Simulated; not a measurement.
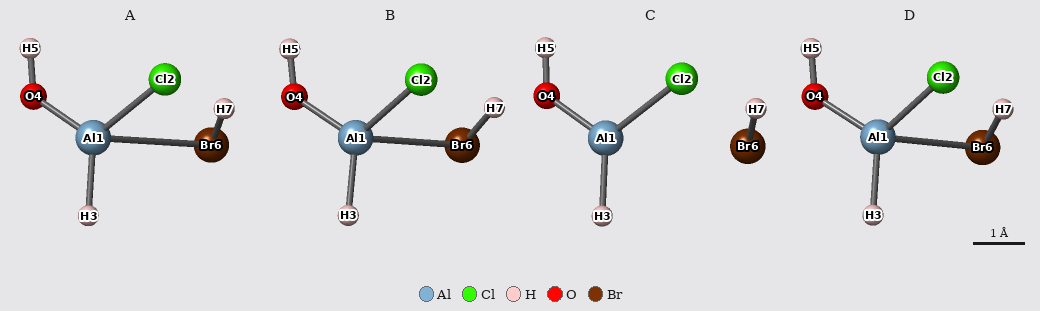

4 geometries from one relaxation of AlH₃OBrCl, in shuffled order. A ball-and-stick model, seen at a tilt.

The run was meant to prepare an end point of a later path (reaction) calculation, from a guessed geometry; whether the relaxed structure still is that end point isn't judged here.

Computed with RKS PBE0-D4/def2-SVP. (no spin polarisation; force threshold 0.03 eV/Å; at most 50 steps)

### Order the frames from highest to lowest energy.

C, A, D, B. They are steps 0, 2, 3, 10, at +4.57 kcal/mol, +1.08 kcal/mol, +0.52 kcal/mol relative to the last. The largest move after the best rigid fit is that of Br6, 0.56 Å. By element the largest moves are Br 0.56 Å, Al 0.22 Å, O 0.17 Å, H 0.14 Å, Cl 0.08 Å. Some distances before and after: Al1–Br6 3.605 → 2.845 Å, Br6–H7 1.502 → 1.433 Å, Al1–Cl2 2.201 → 2.145 Å, Al1–H3 1.561 → 1.568 Å. New bonds form, among them: Al1–Br6 (3.60 → 2.85 Å). Bond angles that change, for instance: H3–Al1–O4 122.2° → 118.9°, Al1–O4–H5 125.2° → 127.2°. Over 10 geometry steps the energy falls by 4.57 kcal/mol. The largest force component goes from 1.2 to 0.019 eV/Å. Cost: 37 s on 2 threads of Arm Neoverse V1, with other jobs on the host, peak memory 0.2 GiB.

Limits of the set-up: the start holds two separate molecules, 2.6 Å apart at their closest, whose relative position is a soft coordinate.
